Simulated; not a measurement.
# AlP (F-43m):C_P (−1), local modes and isotope shifts

Aim: the vibrational modes that C_P brings to AlP (F-43m) at charge −1. Model: a cell of 216 host atoms with 1 P taken out and 1 C put in, relaxed beforehand.

Calculated with an electronic-structure code; plane-wave PAW DFT, LDA; finite-displacement force constants among the atoms nearest to a defect, the others at rest.

## 1. Set-up

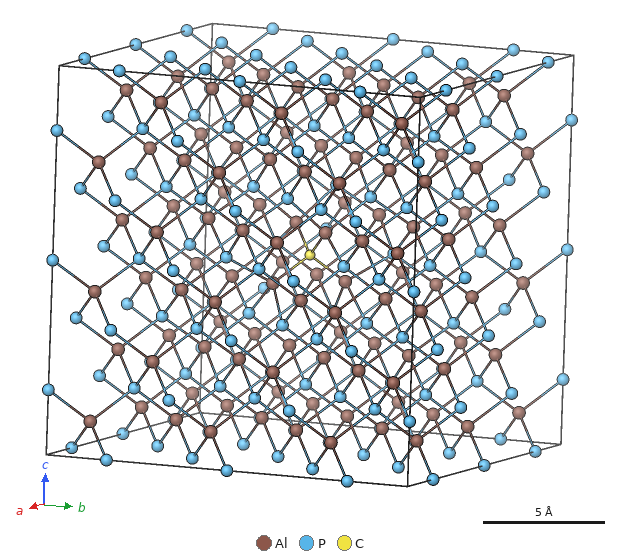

Start, viewed from a free direction; aluminium brown, phosphorus blue, carbon yellow. Some periodic images of atoms are drawn too.

The cell holds 216 atoms: 108 Al, 107 P and 1 C. Cell: a = 16.301 Å, b = 16.301 Å, c = 16.301 Å, α = 90.0°, β = 90.0°, γ = 90.0°. It derives from AlP (space group F-43m). Nearest the centre at fractional (0.417, 0.417, 0.583): C109 at 0.00 Å, Al106 at 1.98 Å, Al107 at 1.98 Å, Al113 at 1.98 Å, Al116 at 1.98 Å, P39 at 3.75 Å, P40 at 3.75 Å, P110 at 3.75 Å. The cell carries charge −1.

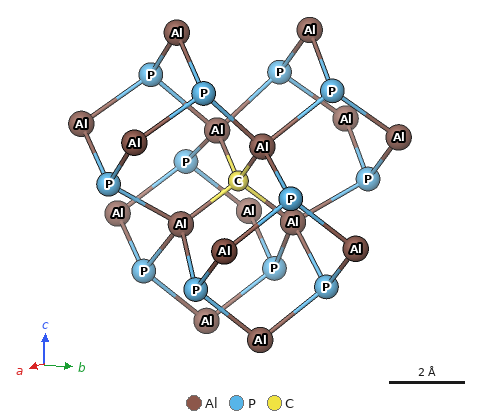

The atoms within 5 Å of the centre.

The cell's shortest repeat is 16.3 Å.

## 2. Vibrational modes, charge −1

Forces under small displacements give the force constants. A mode that lives on the defect needs only the atoms around it, at up to six displacements each.

The 5 atoms nearest to the defect's light atom are displaced in turn, the others stay at rest.

phon.qm1/input.yaml

```yaml
crystal:
  lattice:
    - [16.30124751, 0.0, 0.0]
    - [0.0, 0.0, -16.30124751]
    - [0.0, 16.30124751, 0.0]
  atoms:
    - { symbol: Al, position: [0.00023132388, 6.664781e-05, -1.003465e-05] }
    - { symbol: Al, position: [0.00016486023, 0.16689437793, 0.16683608637] }
[... 13 atom lines left out ...]
    - { symbol: P, position: [0.25412540079, 0.25396810869, 0.58469832386] }
[... 18 atom lines left out ...]
    - { symbol: Al, position: [0.16875381281, 0.33324006752, 0.5001098534] }
[... 1 atom line left out ...]
    - { symbol: P, position: [0.08437233708, 0.41661451721, 0.58345083743] }
[... 1 atom line left out ...]
    - { symbol: P, position: [0.25410433014, 0.41784920311, 0.42078466137] }
    - { symbol: P, position: [0.25413248654, 0.57926769695, 0.58221655602] }
[... 3 atom lines left out ...]
    - { symbol: Al, position: [0.16877815567, 0.49994633245, 0.66680263787] }
[... 2 atom lines left out ...]
    - { symbol: P, position: [0.25412173675, 0.41535446993, 0.74610551224] }
[... 34 atom lines left out ...]
    - { symbol: Al, position: [0.33341793134, 0.16861246983, 0.50012077171] }
[... 2 atom lines left out ...]
    - { symbol: P, position: [0.41677394502, 0.08420477923, 0.58344085001] }
    - { symbol: P, position: [0.41800723525, 0.2539597883, 0.4207967567] }
[... 1 atom line left out ...]
    - { symbol: P, position: [0.5794016009, 0.25397035952, 0.58220608757] }
[... 3 atom lines left out ...]
    - { symbol: Al, position: [0.5001177491, 0.16859595906, 0.66679463761] }
[... 1 atom line left out ...]
    - { symbol: P, position: [0.41554423896, 0.25395251772, 0.74610347183] }
[... 6 atom lines left out ...]
    - { symbol: P, position: [0.41678438678, 0.41660055518, 0.2510221013] }
[... 3 atom lines left out ...]
    - { symbol: Al, position: [0.3334329149, 0.33326907548, 0.33543615052] }
    - { symbol: Al, position: [0.3465241248, 0.486849813, 0.51320083568] }
    - { symbol: Al, position: [0.48700771727, 0.34638187072, 0.51320382617] }
    - { symbol: Al, position: [0.5001162314, 0.49994960646, 0.33542429662] }
    - { symbol: C, position: [0.41676514765, 0.41661776217, 0.58344398138] }
    - { symbol: P, position: [0.41554015341, 0.57926357278, 0.42078505667] }
    - { symbol: P, position: [0.57942757265, 0.41537494929, 0.42078901397] }
    - { symbol: P, position: [0.57944682715, 0.57926896202, 0.5846767991] }
    - { symbol: Al, position: [0.34653850316, 0.34637203904, 0.65368970735] }
    - { symbol: Al, position: [0.33343918124, 0.49993703738, 0.83143613673] }
    - { symbol: Al, position: [0.50012416974, 0.33325236885, 0.83146577721] }
    - { symbol: Al, position: [0.48701559353, 0.48686606881, 0.65367596456] }
    - { symbol: P, position: [0.41678442971, 0.41661676721, 0.91585745282] }
    - { symbol: P, position: [0.41803214311, 0.57927668871, 0.74609515521] }
    - { symbol: P, position: [0.57942098648, 0.41784459063, 0.7460853334] }
[... 11 atom lines left out ...]
    - { symbol: Al, position: [0.50013052502, 0.6646263965, 0.50009475286] }
[... 1 atom line left out ...]
    - { symbol: P, position: [0.41679057102, 0.74902213874, 0.58344200409] }
[... 3 atom lines left out ...]
    - { symbol: Al, position: [0.33343561876, 0.66463945879, 0.66679271093] }
[... 40 atom lines left out ...]
    - { symbol: Al, position: [0.66479356991, 0.49995921551, 0.5001004626] }
[... 2 atom lines left out ...]
    - { symbol: P, position: [0.74919437157, 0.41661227055, 0.58344516008] }
[... 3 atom lines left out ...]
    - { symbol: Al, position: [0.66477851162, 0.33326491974, 0.66677745704] }
[... 30 atom lines left out ...]
    - { symbol: P, position: [0.91677589572, 0.91661738984, 0.91666922029] }
  host:
    repeats: [3, 3, 3]
    atoms:
      - { symbol: Al, position: [0.0, 0.0, 0.0] }
      - { symbol: Al, position: [0.0, 0.5, 0.5] }
      # ... 6 more atoms of the perfect host
total_charge: -1
basis:
  ecutwfc: 420
  xc_grid: 2
hamiltonian:
  xc: lda
kpoints:
  mp_grid: { grid: [1, 1, 1] }
scf:
  occupations: { method: fermi_dirac, width: 0.01 }
  max_iter: 60
output: {}
checkpoint:
  read: "../qm1.relax_smeared.run"
  write: "../phon.qm1.run"
  compress: false
  write_wavefunctions: false
  write_every: 100000
phonons:
  supercell: [1, 1, 1]
  displaced_sites: [105, 106, 108, 112, 115]
```

Run with:

```console
dft run input.yaml --threads 8 --pin off --max-ram 14131MiB --backend cpu --events-out ev --progress --plain --runs-dir out
```

Numbers of over 12 decimals in the logs are rounded to 6 here.

What it wrote:

```text
[... repeated set-up lines and file paths are left out, and long positions are rounded to six places ...]
Engine: dft, aarch64-unknown-linux-gnu
Pseudopotentials: kind: paw
Pseudopotential: Al, paw, valence charge 3, recommended cutoff 420 eV (normal), Al.paw
Pseudopotential: P, paw, valence charge 5, recommended cutoff 420 eV (normal), P.paw
Pseudopotential: C, paw, valence charge 4, recommended cutoff 420 eV (normal), C.paw
Functional definition: SPW92
  exchange = slater_x
  correlation = pw_c
Crystal: 216 atoms, lattice volume = 4331.741 Å³
Basis set: ecut = 420 eV, 84823 PW (Γ), exchange–correlation on 240×240×240 points (8 copies of the dense FFT grid, shifted against one another)
Bands: 648, of which v1, the nominal top of the filled ones, is band 432 counted from 1 (431 counted from 0)
Symmetry: 1 space group operations
k-points: 1
Non-local potential: Al, projectors of the file, l = 0: 2, l = 1: 2, l = 2: 1
Non-local potential: P, projectors of the file, l = 0: 2, l = 1: 2, l = 2: 2
Non-local potential: C, projectors of the file, l = 0: 2, l = 1: 2, l = 2: 1
PAW form: soft (Blöchl's): semilocal exchange-correlation on the pseudo side does not see the compensation charge
PAW frozen core: Al, regenerated for the run's functional, and the local potential with it (the file was generated under x = pbe(κ = 0.804, μ = 0.219515), c = pbe(β = 0.066725))
PAW frozen core: P, regenerated for the run's functional, and the local potential with it (the file was generated under x = pbe(κ = 0.804, μ = 0.219515), c = pbe(β = 0.066725))
PAW frozen core: C, regenerated for the run's functional, and the local potential with it (the file was generated under x = pbe(κ = 0.804, μ = 0.219515), c = pbe(β = 0.066725))
PAW one-centre angular grid: Al, 110 points (default); XC on 64 Gauss nodes
PAW one-centre angular grid: P, 110 points (default); XC on 64 Gauss nodes
PAW one-centre angular grid: C, 110 points (default); XC on 64 Gauss nodes
Initial density: read from a saved state, or passed on in memory by an earlier SCF of this step, an earlier step, the calling program or the single point that the run made first
Initial wavefunctions: those read from a saved state, or passed on in memory by an earlier step or the calling program
Functional: x = slater, c = lda
iter 1 solved again at ethr=2.80e-12 eV; its pass at ethr=3.10e-3 eV (dr2=2.42e-8 eV) is discarded
SCF iter   1: F=—  HF=-133432.852507 eV  |F-HF|=—  |Δ(HF+E_count)|=         —  Δρ=6.07e-7  dr2=2.42e-8  ethr=2.80e-12  ⟨swp⟩=3.0  Hψ=1802  notcnv=0
preconditioner: auto → Resta (q_TF=auto, 2.085 Å⁻¹)  ε∞=4.9  [insulator: Δε(μ)=1.393 eV  Ē_g=8.434 eV  σ=0.010 eV  W_gap=1.00  n_scr=690 (ndim 8)  ℏωp=16.6 eV  f_vac=0.000  D(μ)=0.00/eV (n_scr^D=0)  ε∞_Penn≈4.9]
SCF iter   2: F=—  HF=-133432.852507 eV  |F-HF|=—  |Δ(HF+E_count)|=   2.30e-9  Δρ=3.12e-7  dr2=8.21e-9  ethr=2.80e-12  ⟨swp⟩=2.0  Hψ=1065  notcnv=0
SCF iter   3: F=—  HF=-133432.852507 eV  |F-HF|=—  |Δ(HF+E_count)|=  3.78e-10  Δρ=1.87e-7  dr2=2.27e-9  ethr=1.00e-12  ⟨swp⟩=2.0  Hψ=1003  notcnv=0
SCF iter   4: F=-133432.852507 eV  HF=-133432.852507 eV  |F-HF|=8.73e-11  |Δ(HF+E_count)|=  2.91e-10  Δρ=1.39e-8  dr2=1.03e-11  ethr=1.00e-12  ⟨swp⟩=6.0  Hψ=2919  notcnv=0
SCF 1 converged in 4 iterations: F = -133432.852507 eV  dr2 = 1.03e-11
[...]
SCF 2 converged in 8 iterations: F = -133432.852477 eV  dr2 = 3.57e-12
[...]
SCF 3 converged in 3 iterations: F = -133432.852469 eV  dr2 = 3.93e-12
[...]
SCF 4 converged in 8 iterations: F = -133432.852472 eV  dr2 = 3.37e-12
[...]
SCF 5 converged in 3 iterations: F = -133432.852473 eV  dr2 = 3.87e-12
[...]
SCF 6 converged in 8 iterations: F = -133432.852475 eV  dr2 = 3.57e-12
[...]
SCF 7 converged in 3 iterations: F = -133432.852471 eV  dr2 = 3.81e-12
[...]
SCF 8 converged in 8 iterations: F = -133432.852480 eV  dr2 = 3.06e-12
[...]
SCF 9 converged in 3 iterations: F = -133432.852466 eV  dr2 = 3.86e-12
[...]
SCF 10 converged in 8 iterations: F = -133432.852469 eV  dr2 = 2.36e-12
[...]
SCF 11 converged in 3 iterations: F = -133432.852476 eV  dr2 = 3.39e-12
[...]
SCF 12 converged in 8 iterations: F = -133432.852468 eV  dr2 = 2.32e-12
[...]
SCF 13 converged in 3 iterations: F = -133432.852477 eV  dr2 = 3.55e-12
[...]
SCF 14 converged in 8 iterations: F = -133432.852459 eV  dr2 = 2.23e-12
[...]
SCF 27 converged in 3 iterations: F = -133432.852475 eV  dr2 = 3.82e-12
[...]
SCF 28 converged in 8 iterations: F = -133432.852468 eV  dr2 = 3.23e-12
[...]
SCF 29 converged in 3 iterations: F = -133432.852478 eV  dr2 = 3.58e-12
[...]
SCF 30 converged in 8 iterations: F = -133432.852478 eV  dr2 = 3.28e-12
[...]
SCF 31 converged in 3 iterations: F = -133432.852468 eV  dr2 = 3.92e-12
SCF converged after 4 iterations
Free energy (F): -133432.852507 eV
Harris-Foulkes:  -133432.852507 eV  (|F-HF|=8.73e-11)
Internal energy: -133432.852507 eV  (E = F + TS)
E sigma→0 (E₀):  -133432.852507 eV
Fermi energy:    5.698915 eV
--- Per-component energies (eV) ---
  E_band       = 435.530033
  E_kinetic    = 10229.467567
  E_local      = -9056.497950  (includes V_loc(G=0)·N_el)
  E_nonlocal   = 5037.281323
  E_hartree    = 2684.808391
  E_xc         = -10890.005857
  E_vxc        = -9796.750231  (∫ρ·V_xc dr)
  E_paw        = -105779.052064  (= ΣΔE_a)
  E_vpaw       = -1347.587379  (= ΣTr[D̂ρ^β])
  E_aug_tail   = -0.000064  (compensation charges beyond the density's cutoff)
  E_ewald      = -25677.490679
  E_core_change = 18.636827  (= ΣΔE_core)
  E_smearing   = -0.000000  (= −TS)
  E_closure    = -0.000000  (closes the sum)
  E_deformation_potential = -12.258024  (in the stress; not in F)
  Σ components = -133432.852507   (vs F -133432.852507, Δ=0.00e0)
--- Forces (eV/Å), atoms counted from 1 ---
  atom   1  Al    -0.00034728     0.00081745    -0.00023547
  atom   2  Al    -0.00136748    -0.00072304     0.00116890
  [... 13 atoms left out ...]
  atom  16  P     -0.00377432     0.00072237     0.00388507
  [... 22 atoms left out ...]
  atom  39  P     -0.00352897    -0.00186298     0.00066555
  atom  40  P     -0.00379729     0.00060376    -0.00261186
  [... 45 atoms left out ...]
  atom  86  P      0.00027709    -0.00247909     0.00348364
  [... 19 atoms left out ...]
  atom 106  Al     0.00160219    -0.00013812     0.00078246
  atom 107  Al    -0.00196417     0.00010096    -0.00175559
  [... 1 atom left out ...]
  atom 109  C      0.00089978     0.00086635    -0.00018158
  atom 110  P     -0.00106408    -0.00277698    -0.00424711
  [... 2 atoms left out ...]
  atom 113  Al     0.00275527    -0.00135287    -0.00190076
  [... 2 atoms left out ...]
  atom 116  Al    -0.00090837    -0.00196386     0.00201613
  [... 100 atoms left out ...]
  max |Σ_I F_I| component: 9.19e-8 eV/Å
--- Band table (eV) ---
  k-point 0: bands = ["-6.5965", "-6.1882", "-6.1881", "-6.1823", [... 640 left out ...] "10.0877", "10.0878", "10.2279", "10.2347"]
--- Phonons: 30 displaced members + reference (amplitude 0.0025 Å, Σ member SCF iterations 171) ---
  symmetry images taken by strict's conditions (phonons.symmetry_images: auto; settled by no image being taken that strict refuses)
  force constants formed among 5 of 216 sites (Al 105, Al 106, C 108, Al 112, Al 115); the other 211 at rest. The modes move the named sites alone.
  the frequencies, the zero-point energy and the sums are of the block with the acoustic sum rule laid on its rows. Row sums over every site: 6.9e-5 eV/Å² at the most
  transpose residual: 8.8e-5 eV/Å²
  largest component of a force at the reference: 2.8e-3 eV/Å on a named site, 5.9e-3 eV/Å on a site at rest
  frequencies among the named sites at Γ of the cell (cm⁻¹): 237.61 237.63 237.66 287.65 287.71 287.72 321.48 321.53 327.06 327.08 327.12 425.53 657.65 657.78 657.83
  unstable modes among the named sites: 0
  frequencies as built, with no sum rule (cm⁻¹): 237.61 237.63 237.66 287.65 287.71 287.72 321.48 321.53 327.06 327.07 327.12 425.53 657.65 657.78 657.83
  zero-point energy: 0.347095 eV/cell   skipped modes (ω ≤ 0): 0
  not written: the harmonic force-constant file, the file of eigenvectors (these modes' are written with the force constants), the density of states and the dispersion, which are of every site
```

Wall time 20 min (8 threads of Arm Neoverse V2, shared host); peak memory 6.5 GiB; 2.6 h of CPU time.

The column dr2 measures how far the density is from self-consistency, as an energy; F and HF (Harris–Foulkes) agree once it is small.

Frequencies (cm⁻¹): 238, 238, 238, 288, 288, 288, 321, 322, 327, 327, 327, 426, 658, 658, 658.

The highest modes, neighbours within 0.3 cm⁻¹ together, with the atoms that hold the largest share of the mass-weighted motion:

```tsv
mode (cm⁻¹)	modes	mostly on	share
658	3	C109	0.82
426	1	4 Al atoms	1.00
327	3	4 Al atoms	0.98
322	2	4 Al atoms	1.00
288	3	4 Al atoms	1.00
```

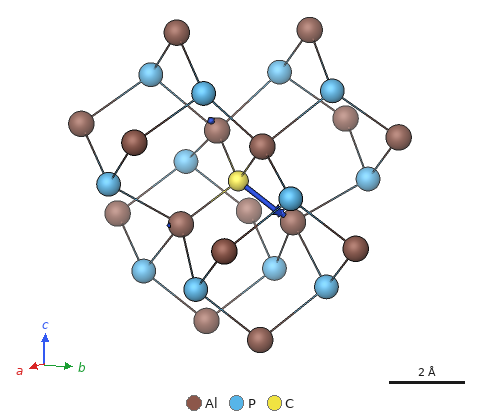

Displacements in the mode at 658 cm⁻¹; arrows are exaggerated.

The same force constants with one atom's mass changed (harmonic; one of equivalent atoms and modes; a selection: the three modes with most weight on each atom were tried, and rows pass where the shift fits the atom's share).

```tsv
atom	mass (u)	new mass (u)	mode (cm⁻¹)	with the new mass (cm⁻¹)	old over new
C109	12.011	13.003	658	637	1.033
C109	12.011	14.003	658	619	1.063
```

## 3. Summary of results

```yaml
atoms_displaced: 5
highest_modes: 658 (3 modes), 426, 327 (3 modes), 322 (2 modes) cm⁻¹
highest_mode_lies_on: C109, share 0.82
```

In words: The highest mode among the displaced atoms lies at 658 cm⁻¹, with a share of 0.82 on C109. More than 3 % above the host's highest zone-centre mode (498 cm⁻¹, from a linear-response run of the host's unit cell, which may be at another functional or a lower cutoff, so it is good to some per cent) lie 658 cm⁻¹ (3 modes, C109). A mode above the host's spectrum can't spread into the crystal, and holding atoms can only lower the highest mode, so that one is local unless the host has higher modes off the zone centre. In the relaxed cell the nearest neighbours of C109 are Al106 at 1.98 Å, Al113 at 1.98 Å and Al107 at 1.98 Å. Limits: harmonic modes at zero temperature, the far atoms held, one cell of 216 atoms sampled at the zone centre, and LDA's own bond lengths, which move frequencies by a few per cent.

[Logs are printed without paths, hosts, clocks, repeated set-up lines and the standing remarks that a program may print on its own settings, such as how far it seeks lower states.]

[Hosts, paths, dates, database ids (printed as entryN), source tags and the programs' standing remarks are cut or masked in the printed files.]

[For some hosts the program warned that the k-mesh of the response run may be too coarse for force constants and the static dielectric constant; such warnings are not shown here.]
